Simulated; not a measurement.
# Sr3Pt2: a trial structure relaxed, part 2 of 2

Where does Sr3Pt2 go from the start given, anti-tetradymite type (R-3m, No. 166)?

DFT PBE, scalar-relativistic, plane waves, PAW. Earlier steps stand in the parts before.

**4. Relaxing cell and atoms**

Contents of input.yaml:

```yaml
crystal:
  lattice:
    - [2.1953347366, 1.2674771011, 10.6385461429]
    - [-2.1953347366, 1.2674771011, 10.6385461429]
    - [0.0, -2.5349542022, 10.6385461429]
  atoms:
    - { symbol: Sr, position: [0.0, 0.0, 0.0] }
    - { symbol: Sr, position: [0.2273895032, 0.2273895032, 0.2273895032] }
    - { symbol: Sr, position: [0.7726104968, 0.7726104968, 0.7726104968] }
    - { symbol: Pt, position: [0.3905648964, 0.3905648964, 0.3905648964] }
    - { symbol: Pt, position: [0.6094351036, 0.6094351036, 0.6094351036] }
basis:
  ecutwfc: 420
kpoints:
  mp_grid: { grid: [12, 12, 12] }
hamiltonian:
  xc: pbe
scf:
  occupations: { method: gaussian, width: 0.1 }
output:
  forces: true
  stress: true
  eigenvalues: true
relax:
  adjacent_minimum: "off"
  f_tol: 0.01
  max_steps: 80
  cell: { stress_tol: 0.05 }
```

Started as:

```sh
dft run input.yaml --threads 1 --pin off --max-ram 2560MiB --backend cpu --events-out ev --progress --plain --runs-dir out
```

Standard output:

```text
Warning: RAYON_NUM_THREADS=1 ignored (pool sized by the plan → 1); use --threads N
basis.fft_grid_basis auto: the FFT boxes are laid along the combinations [[1, 0, -1], [0, 1, -1], [0, 0, 1]] of the cell's own vectors, 4.391, 4.391 and 10.936 Å long. The dense box has 30×30×75 points. Along the cell's own vectors, as sized, it would have 75×75×75, 6.25 times as many. Of the 12 symmetry operations that the crystal satisfies within crystal.symmetry.tolerance (time reversal apart; of a slab, those that keep its plane) the dense box along the cell's own vectors carries 12, and the one as laid loses 8 of those. basis.fft_grid_basis: typed keeps the cell's own vectors: state it where this run's energies or levels are differenced outside the engine with another run's, or held beside a run that keeps those vectors.
Engine: dft, x86_64-unknown-linux-gnu
Pseudopotentials: kind: paw
Pseudopotential: Sr, paw, valence charge 10, recommended cutoff 420 eV (normal), Sr.paw
Pseudopotential: Pt, paw, valence charge 18, recommended cutoff 420 eV (normal), Pt.paw
Functional definition: PBE
  parameter kappa = 0.804
  parameter beta = 0.06672455060314922
  exchange = pbe_x(kappa = kappa, mu = beta*pi^2/3)
  correlation = pbe_c(beta = beta)
Crystal: 5 atoms, lattice volume = 177.613 Å³
Basis set: ecut = 420 eV, 3503 PW (Γ), FFT grids on a1−a3, a2−a3, a3, exchange–correlation on 60×60×150 points (8 copies of the dense FFT grid, shifted against one another)
Bands: 40, of which v1, the nominal top of the filled ones, is band 33 counted from 1 (32 counted from 0)
Symmetry: 12 space group operations
Space group: R-3m (ITA 166), of the structure as read, at distance tolerance 5.6e-5 Å
k-points: 189 of 1728
Non-local potential: Sr, projectors of the file, l = 0: 3, l = 1: 2, l = 2: 2
Non-local potential: Pt, projectors of the file, l = 0: 3, l = 1: 2, l = 2: 2, l = 3: 1
PAW form: soft (Blöchl's): semilocal exchange-correlation on the pseudo side does not see the compensation charge
PAW one-centre angular grid: Sr, 110 points (default); XC on 64 Gauss nodes
PAW one-centre angular grid: Pt, 590 points (default); XC on 64 Gauss nodes
Initial density: superposition of atomic densities (neutral atoms: chi_scale 0, normalization atom), corrected by the library's trained network
Initial wavefunctions: pseudopotential atomic-orbital guess
Functional: x = pbe(κ = 0.804, μ = 0.2195149727645171), c = pbe(β = 0.06672455060314922)
SCF iter   1: F=—  HF=-35681.791507 eV  |F-HF|=—  |Δ(HF+E_count)|=         —  Δρ=3.08e-3  dr2=1.58e-2  ethr=1.77e-3  ⟨swp⟩=10.8  Hψ=39678  notcnv=0
preconditioner: auto → Kerker (q_TF=auto, 2.313 Å⁻¹)  [metal: Δε(μ)=0.001 eV  Ē_g=10.288 eV  σ=0.100 eV  W_gap=0.01  n_scr=42 (ndim 8)  ℏωp=18.5 eV  f_vac=0.000  D(μ)=1.75/eV (n_scr^D=4)]
SCF iter   2: F=—  HF=-35681.794311 eV  |F-HF|=—  |Δ(HF+E_count)|=   2.80e-3  Δρ=1.51e-3  dr2=6.90e-3  ethr=2.40e-5  ⟨swp⟩=2.5  Hψ=14053  notcnv=0  defer=1
SCF iter   3: F=—  HF=-35681.794051 eV  |F-HF|=—  |Δ(HF+E_count)|=   2.60e-4  Δρ=7.74e-4  dr2=2.99e-3  ethr=1.05e-5  ⟨swp⟩=1.0  Hψ=7295  notcnv=0  defer=1
SCF iter   4: F=—  HF=-35681.793774 eV  |F-HF|=—  |Δ(HF+E_count)|=   2.78e-4  Δρ=2.31e-4  dr2=6.50e-4  ethr=4.53e-6  ⟨swp⟩=1.8  Hψ=7551  notcnv=0  defer=1
SCF iter   5: F=—  HF=-35681.793719 eV  |F-HF|=—  |Δ(HF+E_count)|=   5.43e-5  Δρ=7.16e-5  dr2=5.01e-5  ethr=9.85e-7  ⟨swp⟩=2.1  Hψ=8797  notcnv=0  defer=1
SCF iter   6: F=—  HF=-35681.794083 eV  |F-HF|=—  |Δ(HF+E_count)|=   3.63e-4  Δρ=3.87e-5  dr2=6.66e-6  ethr=7.60e-8  ⟨swp⟩=2.0  Hψ=9299  notcnv=0  defer=1
SCF iter   7: F=—  HF=-35681.794082 eV  |F-HF|=—  |Δ(HF+E_count)|=   5.09e-7  Δρ=7.97e-6  dr2=3.47e-7  ethr=1.01e-8  ⟨swp⟩=2.1  Hψ=10952  notcnv=0  defer=1
SCF iter   8: F=-35681.794082 eV  HF=-35681.794082 eV  |F-HF|=4.24e-9  |Δ(HF+E_count)|=   7.32e-9  Δρ=2.66e-6  dr2=2.34e-8  ethr=1.52e-10  ⟨swp⟩=11.0  Hψ=35503  notcnv=0
SCF 1 converged in 8 iterations: F = -35681.794082 eV  dr2 = 2.34e-8
relax step   1: F+E_penalty+E_count = -35681.79408225 eV  Δ(F+E_penalty+E_count) = +0.000e0 eV  max|allowed force component| = 2.622e-2 eV/Å  Δτ_max = 0.0000 Å  P = +0.010 GPa  Ω = 177.613 Å³  (8 SCF iters, dr2 threshold 1.00e-7 eV, accepted)
Crystal: 5 atoms, lattice volume = 177.283 Å³
Initial density: handed on by an earlier stage of this run
Initial wavefunctions: those handed on with the density
iter 1 solved again at ethr=4.21e-6 eV; its pass at ethr=3.10e-3 eV (dr2=2.78e-3 eV) is discarded
SCF iter   1: F=—  HF=-35681.794493 eV  |F-HF|=—  |Δ(HF+E_count)|=         —  Δρ=4.86e-4  dr2=3.08e-3  ethr=4.21e-6  ⟨swp⟩=3.1  Hψ=38580  notcnv=0
preconditioner: auto → Kerker (q_TF=auto, 2.314 Å⁻¹)  [metal: Δε(μ)=0.009 eV  Ē_g=10.275 eV  σ=0.100 eV  W_gap=0.05  n_scr=42 (ndim 8)  ℏωp=18.5 eV  f_vac=0.000  D(μ)=1.76/eV (n_scr^D=4)]
SCF iter   2: F=—  HF=-35681.794264 eV  |F-HF|=—  |Δ(HF+E_count)|=   2.30e-4  Δρ=2.55e-4  dr2=1.02e-3  ethr=4.21e-6  ⟨swp⟩=1.0  Hψ=7560  notcnv=0
SCF iter   3: F=—  HF=-35681.794161 eV  |F-HF|=—  |Δ(HF+E_count)|=   1.02e-4  Δρ=1.82e-4  dr2=3.62e-4  ethr=1.55e-6  ⟨swp⟩=2.0  Hψ=9032  notcnv=0
SCF iter   4: F=—  HF=-35681.794124 eV  |F-HF|=—  |Δ(HF+E_count)|=   3.72e-5  Δρ=5.53e-5  dr2=2.29e-5  ethr=5.49e-7  ⟨swp⟩=2.0  Hψ=10045  notcnv=0
SCF iter   5: F=—  HF=-35681.794482 eV  |F-HF|=—  |Δ(HF+E_count)|=   3.58e-4  Δρ=2.15e-5  dr2=8.26e-7  ethr=3.46e-8  ⟨swp⟩=2.1  Hψ=11126  notcnv=0
SCF iter   6: F=—  HF=-35681.794482 eV  |F-HF|=—  |Δ(HF+E_count)|=   9.63e-8  Δρ=4.92e-6  dr2=1.96e-7  ethr=1.25e-9  ⟨swp⟩=2.1  Hψ=11812  notcnv=0
SCF iter   7: F=-35681.794482 eV  HF=-35681.794482 eV  |F-HF|=2.74e-9  |Δ(HF+E_count)|=  2.47e-10  Δρ=1.94e-6  dr2=1.43e-8  ethr=6.51e-11  ⟨swp⟩=5.0  Hψ=32670  notcnv=0
SCF 2 converged in 7 iterations: F = -35681.794482 eV  dr2 = 1.43e-8
relax step   2: F+E_penalty+E_count = -35681.79448210 eV  Δ(F+E_penalty+E_count) = -3.999e-4 eV  max|allowed force component| = 9.587e-3 eV/Å  Δτ_max = 0.0075 Å  P = +0.000 GPa  Ω = 177.283 Å³  energy of the carried Pulay correction = +2.585e-5 eV  (7 SCF iters, dr2 threshold 4.30e-8 eV, accepted)
Crystal: 5 atoms, lattice volume = 177.688 Å³
iter 1 solved again at ethr=9.92e-6 eV; its pass at ethr=3.10e-3 eV (dr2=6.55e-3 eV) is discarded
SCF iter   1: F=—  HF=-35681.795597 eV  |F-HF|=—  |Δ(HF+E_count)|=         —  Δρ=1.30e-3  dr2=6.78e-3  ethr=9.92e-6  ⟨swp⟩=2.8  Hψ=39555  notcnv=0
preconditioner: auto → Kerker (q_TF=auto, 2.313 Å⁻¹)  [metal: Δε(μ)=0.013 eV  Ē_g=10.291 eV  σ=0.100 eV  W_gap=0.08  n_scr=42 (ndim 8)  ℏωp=18.5 eV  f_vac=0.000  D(μ)=1.87/eV (n_scr^D=4)]
SCF iter   2: F=—  HF=-35681.794589 eV  |F-HF|=—  |Δ(HF+E_count)|=   1.01e-3  Δρ=6.70e-4  dr2=2.89e-3  ethr=9.92e-6  ⟨swp⟩=1.8  Hψ=8948  notcnv=0
SCF iter   3: F=—  HF=-35681.794116 eV  |F-HF|=—  |Δ(HF+E_count)|=   4.73e-4  Δρ=2.16e-4  dr2=8.94e-4  ethr=4.38e-6  ⟨swp⟩=1.6  Hψ=9126  notcnv=0
SCF iter   4: F=—  HF=-35681.794029 eV  |F-HF|=—  |Δ(HF+E_count)|=   8.69e-5  Δρ=1.28e-4  dr2=1.06e-4  ethr=1.36e-6  ⟨swp⟩=1.9  Hψ=9279  notcnv=0
SCF iter   5: F=—  HF=-35681.794014 eV  |F-HF|=—  |Δ(HF+E_count)|=   1.49e-5  Δρ=4.20e-5  dr2=4.70e-6  ethr=1.60e-7  ⟨swp⟩=2.0  Hψ=9632  notcnv=0
SCF iter   6: F=—  HF=-35681.794388 eV  |F-HF|=—  |Δ(HF+E_count)|=   3.74e-4  Δρ=1.17e-5  dr2=4.96e-7  ethr=7.12e-9  ⟨swp⟩=2.0  Hψ=10440  notcnv=0
SCF iter   7: F=—  HF=-35681.794388 eV  |F-HF|=—  |Δ(HF+E_count)|=   2.19e-8  Δρ=3.54e-6  dr2=4.10e-8  ethr=7.51e-10  ⟨swp⟩=2.0  Hψ=11594  notcnv=0
SCF iter   8: F=—  HF=-35681.794388 eV  |F-HF|=—  |Δ(HF+E_count)|=   6.50e-9  Δρ=1.29e-6  dr2=4.87e-9  ethr=6.22e-11  ⟨swp⟩=2.0  Hψ=10206  notcnv=0
SCF iter   9: F=—  HF=-35681.794388 eV  |F-HF|=—  |Δ(HF+E_count)|=  8.95e-10  Δρ=4.08e-7  dr2=5.61e-10  ethr=7.38e-12  ⟨swp⟩=2.0  Hψ=11525  notcnv=0
SCF iter  10: F=-35681.794388 eV  HF=-35681.794388 eV  |F-HF|=2.18e-11  |Δ(HF+E_count)|=  1.53e-10  Δρ=1.20e-7  dr2=4.19e-11  ethr=1.00e-12  ⟨swp⟩=4.5  Hψ=33408  notcnv=0
SCF 3 converged in 10 iterations: F = -35681.794388 eV  dr2 = 4.19e-11
relax step   3: F+E_penalty+E_count = -35681.79438816 eV  Δ(F+E_penalty+E_count) = +9.394e-5 eV  max|allowed force component| = 1.435e-2 eV/Å  Δτ_max = 0.0149 Å  P = +0.012 GPa  Ω = 177.688 Å³  energy of the carried Pulay correction = -5.871e-6 eV  (10 SCF iters, rejected (line search))
Crystal: 5 atoms, lattice volume = 177.472 Å³
iter 1 solved again at ethr=2.74e-6 eV; its pass at ethr=3.10e-3 eV (dr2=1.81e-3 eV) is discarded
SCF iter   1: F=—  HF=-35681.794760 eV  |F-HF|=—  |Δ(HF+E_count)|=         —  Δρ=7.99e-4  dr2=2.07e-3  ethr=2.74e-6  ⟨swp⟩=3.2  Hψ=38879  notcnv=0
preconditioner: auto → Kerker (q_TF=auto, 2.314 Å⁻¹)  [metal: Δε(μ)=0.010 eV  Ē_g=10.275 eV  σ=0.100 eV  W_gap=0.06  n_scr=42 (ndim 8)  ℏωp=18.5 eV  f_vac=0.000  D(μ)=1.77/eV (n_scr^D=4)]
SCF iter   2: F=—  HF=-35681.794398 eV  |F-HF|=—  |Δ(HF+E_count)|=   3.62e-4  Δρ=4.09e-4  dr2=8.13e-4  ethr=2.74e-6  ⟨swp⟩=2.1  Hψ=9102  notcnv=0
SCF iter   3: F=—  HF=-35681.794258 eV  |F-HF|=—  |Δ(HF+E_count)|=   1.40e-4  Δρ=1.11e-4  dr2=2.49e-4  ethr=1.23e-6  ⟨swp⟩=2.6  Hψ=11555  notcnv=0
SCF iter   4: F=—  HF=-35681.794231 eV  |F-HF|=—  |Δ(HF+E_count)|=   2.73e-5  Δρ=7.58e-5  dr2=3.75e-5  ethr=3.77e-7  ⟨swp⟩=1.4  Hψ=7826  notcnv=0
SCF iter   5: F=—  HF=-35681.794207 eV  |F-HF|=—  |Δ(HF+E_count)|=   2.40e-5  Δρ=2.20e-5  dr2=1.62e-6  ethr=5.68e-8  ⟨swp⟩=2.0  Hψ=9708  notcnv=0
SCF iter   6: F=—  HF=-35681.794591 eV  |F-HF|=—  |Δ(HF+E_count)|=   3.85e-4  Δρ=6.26e-6  dr2=9.73e-8  ethr=2.46e-9  ⟨swp⟩=2.2  Hψ=11938  notcnv=0
SCF iter   7: F=—  HF=-35681.794591 eV  |F-HF|=—  |Δ(HF+E_count)|=   8.24e-9  Δρ=1.89e-6  dr2=1.41e-8  ethr=1.47e-10  ⟨swp⟩=2.0  Hψ=11476  notcnv=0
SCF iter   8: F=—  HF=-35681.794591 eV  |F-HF|=—  |Δ(HF+E_count)|=   3.11e-9  Δρ=6.81e-7  dr2=1.52e-9  ethr=2.13e-11  ⟨swp⟩=2.2  Hψ=10344  notcnv=0
SCF iter   9: F=—  HF=-35681.794591 eV  |F-HF|=—  |Δ(HF+E_count)|=  4.15e-10  Δρ=2.12e-7  dr2=1.56e-10  ethr=2.30e-12  ⟨swp⟩=2.1  Hψ=9801  notcnv=0
SCF iter  10: F=-35681.794591 eV  HF=-35681.794591 eV  |F-HF|=2.91e-11  |Δ(HF+E_count)|=  3.64e-11  Δρ=6.42e-8  dr2=1.11e-11  ethr=1.00e-12  ⟨swp⟩=5.4  Hψ=29052  notcnv=0
SCF 4 converged in 10 iterations: F = -35681.794591 eV  dr2 = 1.11e-11
relax step   4: F+E_penalty+E_count = -35681.79459122 eV  Δ(F+E_penalty+E_count) = -1.091e-4 eV  max|allowed force component| = 3.910e-3 eV/Å  Δτ_max = 0.0062 Å  P = +0.000 GPa  Ω = 177.472 Å³  energy of the carried Pulay correction = +1.100e-5 eV  (10 SCF iters, accepted)
Initial wavefunctions: pseudopotential atomic-orbital guess (no wavefunctions were taken with the density)
iter 1 solved again at ethr=5.30e-7 eV; its pass at ethr=3.10e-3 eV (dr2=3.50e-4 eV) is discarded
SCF iter   1: F=—  HF=-35681.794206 eV  |F-HF|=—  |Δ(HF+E_count)|=         —  Δρ=1.20e-5  dr2=1.44e-8  ethr=5.30e-7  ⟨swp⟩=3.6  Hψ=59611  notcnv=0
eigensolver tolerance schedule: the retry pair's looser diagonalisation over-reported the residual by 24296.02 of it (diagonalisation noise at an unbounded share of the residual, at the tolerance the schedule requests for it); recorded, not acted on — ethr = c·dr2/N_el stays at c = 1.0e-1
preconditioner: auto → Kerker (q_TF=auto, 2.314 Å⁻¹)  [metal: Δε(μ)=0.016 eV  Ē_g=10.282 eV  σ=0.100 eV  W_gap=0.09  n_scr=42 (ndim 8)  ℏωp=18.5 eV  f_vac=0.000  D(μ)=1.80/eV (n_scr^D=4)]
SCF iter   2: F=—  HF=-35681.794578 eV  |F-HF|=—  |Δ(HF+E_count)|=   3.73e-4  Δρ=6.00e-6  dr2=3.42e-9  ethr=2.18e-11  ⟨swp⟩=4.0  Hψ=22129  notcnv=0
SCF iter   3: F=—  HF=-35681.794579 eV  |F-HF|=—  |Δ(HF+E_count)|=   7.07e-7  Δρ=2.01e-6  dr2=4.15e-10  ethr=5.18e-12  ⟨swp⟩=2.0  Hψ=9945  notcnv=0
SCF iter   4: F=-35681.794579 eV  HF=-35681.794579 eV  |F-HF|=9.17e-10  |Δ(HF+E_count)|=   8.99e-8  Δρ=2.42e-7  dr2=2.47e-11  ethr=1.00e-12  ⟨swp⟩=6.2  Hψ=36729  notcnv=0
SCF 5 converged in 4 iterations: F = -35681.794579 eV  dr2 = 2.47e-11
relax step   5: F+E_penalty+E_count = -35681.79457921 eV  Δ(F+E_penalty+E_count) = +1.201e-5 eV  max|allowed force component| = 3.912e-3 eV/Å  Δτ_max = 0.0000 Å  P = +0.000 GPa  Ω = 177.472 Å³  stress off target by 8.41e-3 GPa  SCF on the basis re-selected at this cell (its energy is not comparable with the rows above)  (4 SCF iters)
basis re-selected at this cell: Δ(F+E_penalty+E_count) = +1.201e-5 eV, ΔP = +0.000 GPa vs the last step (what re-selecting the basis moved, of the pressure what is left beyond the Pulay correction that the steps carried, after the strain that the cell walked since its last selection, with what the two solves' SCF thresholds leave and, on support functions, any second-order correction that the steps lacked; it is no measure of the basis error at this ecutwfc). This SCF's stress stands 8.41e-3 GPa from its target on what of the cell is left free (relax.cell.stress_tol is 5.00e-2 GPa) and its largest allowed force component is 3.91e-3 eV/Å (relax.f_tol is 1.00e-2 eV/Å): within both
SCF converged after 4 iterations
Free energy (F): -35681.794579 eV
Harris-Foulkes:  -35681.794579 eV  (|F-HF|=9.17e-10)
Internal energy: -35681.785575 eV  (E = F + TS)
E sigma→0 (E₀):  -35681.790077 eV
Entropy (-TS):   -0.009004 eV (-1.801 meV/atom)
Fermi energy:    8.143863 eV
--- Per-component energies (eV) ---
  E_band       = -1055.391339
  E_kinetic    = 2018.224173
  E_local      = -9436.309013  (includes V_loc(G=0)·N_el)
  E_nonlocal   = 1009.799083
  E_hartree    = 3575.357059
  E_xc         = -1042.968552
  E_vxc        = -1090.566624  (∫ρ·V_xc dr)
  E_paw        = -26995.727077  (= ΣΔE_a)
  E_vpaw       = -707.253609  (= ΣTr[D̂ρ^β])
  E_aug_tail   = 0.000390  (compensation charges beyond the density's cutoff)
  E_ewald      = -4810.161638
  E_smearing   = -0.009004  (= −TS)
  E_closure    = -0.000000  (closes the sum)
  Σ components = -35681.794579   (vs F -35681.794579, Δ=0.00e0)
--- Forces (eV/Å), atoms counted from 1 ---
  atom   1  Sr    -0.00000000     0.00000000    -0.00000000
  atom   2  Sr     0.00000000    -0.00000000     0.00159903
  atom   3  Sr    -0.00000000     0.00000000    -0.00159903
  atom   4  Pt     0.00000000     0.00000000     0.00391222
  atom   5  Pt     0.00000000    -0.00000000    -0.00391222
  max |Σ_I F_I| component: 1.85e-17 eV/Å
--- Stress (GPa, compression-positive) ---
        0.004489      -0.000000      -0.000000
       -0.000000       0.004489       0.000000
       -0.000000       0.000000      -0.008415
  P = ⅓ Tr σ = 0.0002 GPa (0.002 kbar)
--- Band table (eV; the first three rows and the last of 189) ---
  k-point 0: bands = ["-89.1463", "-89.1463", "-43.4205", "-43.4205", "-43.4204", "-43.4204", "-43.4068", "-43.4063", "-27.4172", "-27.4146", "-26.7660", "-9.5274", "-9.4926", "-9.4129", "-9.4129", "-9.4082", "-9.4082", "-8.8582", "-8.7817", "-8.7817", "3.3880", "4.6206", "5.5643", "5.5643", "5.6121", "5.6463", "5.6463", "5.7725", "5.7955", "5.7955", "5.9716", "5.9716", "6.3252", "8.9643", "9.6381", "10.3331", "10.3331", "11.3316", "11.3316", "12.6898"]
  k-point 1: bands = ["-89.1463", "-89.1463", "-43.4205", "-43.4205", "-43.4205", "-43.4204", "-43.4068", "-43.4063", "-27.4167", "-27.4142", "-26.7655", "-9.5257", "-9.4913", "-9.4211", "-9.4165", "-9.4150", "-9.4099", "-8.8573", "-8.7908", "-8.7839", "3.4813", "4.6686", "5.5738", "5.5825", "5.5968", "5.6174", "5.6726", "5.7998", "5.8148", "5.8242", "5.8753", "5.9835", "6.5347", "8.9878", "9.4809", "10.3922", "10.4185", "11.0757", "11.3506", "12.4458"]
  k-point 2: bands = ["-89.1463", "-89.1463", "-43.4207", "-43.4206", "-43.4205", "-43.4204", "-43.4067", "-43.4063", "-27.4153", "-27.4131", "-26.7642", "-9.5209", "-9.4892", "-9.4426", "-9.4387", "-9.4207", "-9.4144", "-8.8548", "-8.8155", "-8.7898", "3.7507", "4.8046", "5.4872", "5.6180", "5.6291", "5.6364", "5.7364", "5.7499", "5.8429", "5.8651", "5.9575", "6.0199", "6.9267", "8.9609", "9.2597", "10.4115", "10.5524", "10.6474", "11.3617", "11.7957"]
  k-point 188: bands = ["-89.1463", "-89.1463", "-43.4205", "-43.4205", "-43.4204", "-43.4204", "-43.4068", "-43.4063", "-27.4171", "-27.4147", "-26.7660", "-9.5405", "-9.4780", "-9.4138", "-9.4138", "-9.4073", "-9.4073", "-8.8597", "-8.7817", "-8.7817", "3.5116", "4.3129", "5.5690", "5.5690", "5.6269", "5.6437", "5.6437", "5.6689", "5.7935", "5.7935", "5.9705", "5.9705", "7.2402", "7.7301", "10.3725", "10.3725", "10.5720", "11.3234", "11.3234", "12.1833"]
--- Relaxed structure (4 steps of the walk, 3 accepted, 1 SCFs on fresh bases) ---
  F+E_penalty+E_count = -35681.79457921 eV   max|allowed force component| = 3.912e-3 eV/Å   (the final SCF, on the basis selected at the relaxed cell)
  cell:  # Å, volume = 177.4724 Å³
    - [2.199496761859076, 1.2698800475410466, 10.589940516892161]
    - [-2.199496761859076, 1.2698800475410466, 10.589940516892161]
    - [-1.0523633311711534e-18, -2.539760095082095, 10.589940516892161]
  atoms:
    - { symbol: Sr, position: [-5.435340044512055e-21, -5.435340044512011e-21, -5.43534004451208e-21] }
    - { symbol: Sr, position: [0.22734670465060047, 0.22734670465060047, 0.2273467046506005] }
    - { symbol: Sr, position: [0.7726532953493994, 0.7726532953493994, 0.7726532953493997] }
    - { symbol: Pt, position: [0.39036011900834083, 0.39036011900834083, 0.39036011900834094] }
    - { symbol: Pt, position: [0.609639880991659, 0.609639880991659, 0.6096398809916591] }
```

Run time: 4.3 min. Hardware: 1 thread of Intel Xeon Platinum 8375C at 2.90GHz (Ice Lake), shared host; peak memory 1.1 GiB.

The steps of the relaxation:

| step | energy from step 1 (eV/cell) | largest force component (eV/Å) | pressure (GPa) | volume (Å³) |
| --- | --- | --- | --- | --- |
| 1 | 0.0000 | 0.0262 | 0.01 | 177.61 |
| 2 | -0.0004 | 0.0096 | 0.00 | 177.28 |
| 3 | -0.0003 | 0.0143 | 0.01 | 177.69 |
| 4 | -0.0005 | 0.0039 | 0.00 | 177.47 |
| 5 | -0.0005 | 0.0039 | 0.00 | 177.47 |

Step 1 is the start. Step 5 repeats the geometry before it on a plane-wave basis chosen anew for that cell, so its energy need not be comparable with the rows above. Step 3 was tried and not accepted.

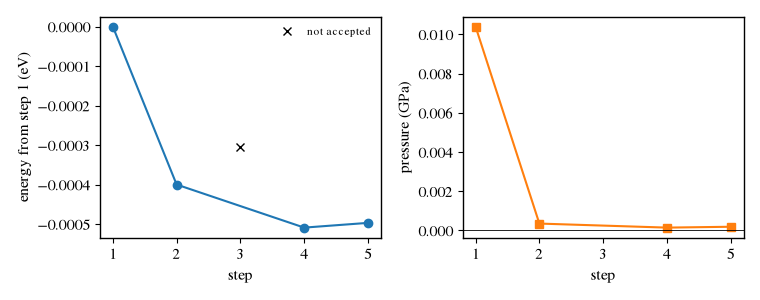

Energy and pressure along the relaxation.

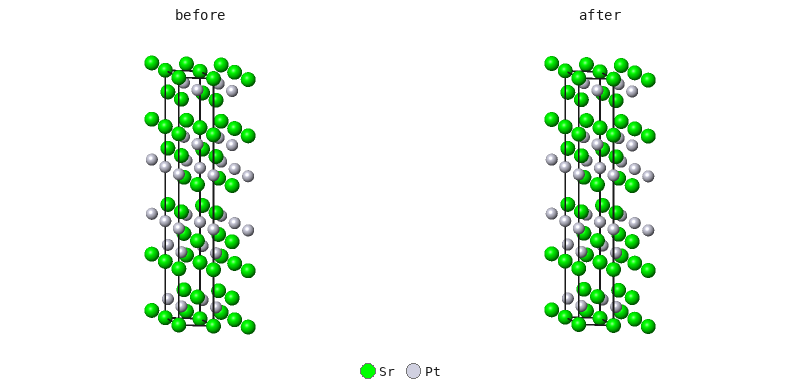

The structure before (left) and after (right) the relaxation, drawn at the same scale.

Lengths and angles in the start's conventional setting:

|  | before | after | change |
| --- | --- | --- | --- |
| a (Å) | 4.391 | 4.399 | +0.2 % |
| b (Å) | 4.391 | 4.399 | +0.2 % |
| c (Å) | 31.916 | 31.770 | -0.5 % |
| volume (Å³/atom) | 35.52 | 35.49 | -0.1 % |
| shortest distance (Å) | 2.974 | 2.978 | +0.2 % |
| space group (0.01 Å) | R-3m | R-3m | same |

Forces and stress were held to the start's 12 operations: a distortion of lower symmetry was not tested.

**5. Results**

What follows sums up all 2 parts. Changes of volume or cell count from the first structure of part 1.

Formation energies count from the elements, computed with the same settings in runs not shown here.

| quantity | value |
| --- | --- |
| cell (conventional) | a = 4.399 Å, b = 4.399 Å, c = 31.770 Å, α = 90.00°, β = 90.00°, γ = 120.00° |
| space group | R-3m (No. 166) |
| volume | 35.49 Å³/atom |
| gap on the mesh | none (metal) |
| formation energy from the elements | -0.618 eV/atom |

In words: The space group stayed R-3m, and from the first guess the volume went from 30.20 to 35.49 Å³/atom. With -0.62 eV/atom it lies under the elements, which doesn't yet make it stable against other compounds of them. The runs treat Pt without spin-orbit coupling.
